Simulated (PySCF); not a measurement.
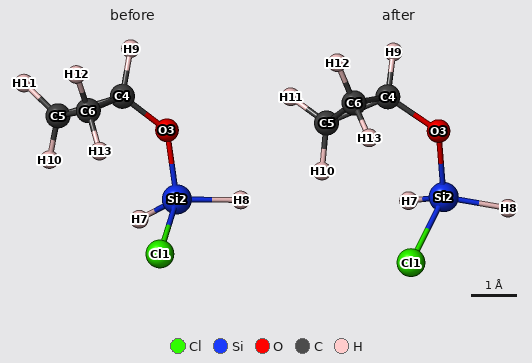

The structure of C₃H₇ClOSi before (left) and after (right) a relaxation, at one scale.

Style: ball-and-stick. Shown from a free direction.

The start comes from GFN2-xTB. Its atoms were then displaced at random by about 0.01 Å.

Theory: PySCF 2.14.0, density-fitted response routines, PBE0-D3(BJ)/def2-SVP geometry optimisation, gas phase. 

**What changed between the two?**

The atom that moves furthest after the best rigid fit is Cl1 (0.52 Å). By element the largest moves are Cl 0.52 Å, H 0.48 Å, O 0.29 Å, C 0.18 Å, Si 0.09 Å. Some distances before and after: Cl1–Si2 2.005 → 2.075 Å, O3–C4 1.328 → 1.392 Å, Si2–O3 1.614 → 1.648 Å, C4–C6 1.522 → 1.491 Å. Among the angles between lasting bonds that change: Si2–O3–C4 137.0° → 128.3°, O3–Si2–H8 100.8° → 106.3°, C6–C5–H10 118.7° → 116.7°. Among other motions, torsion angles change about O3–C4 by about 35°. The energy falls by 0.238 eV in 17 geometry steps.

Run time: the PBE0-D3(BJ)/def2-SVP geometry optimisation behind this (13 atoms in its input) took 92 s (wall time) on one thread of Arm Neoverse V2, with a peak memory of 0.55 GiB. The host was shared with other jobs, which can slow a run.
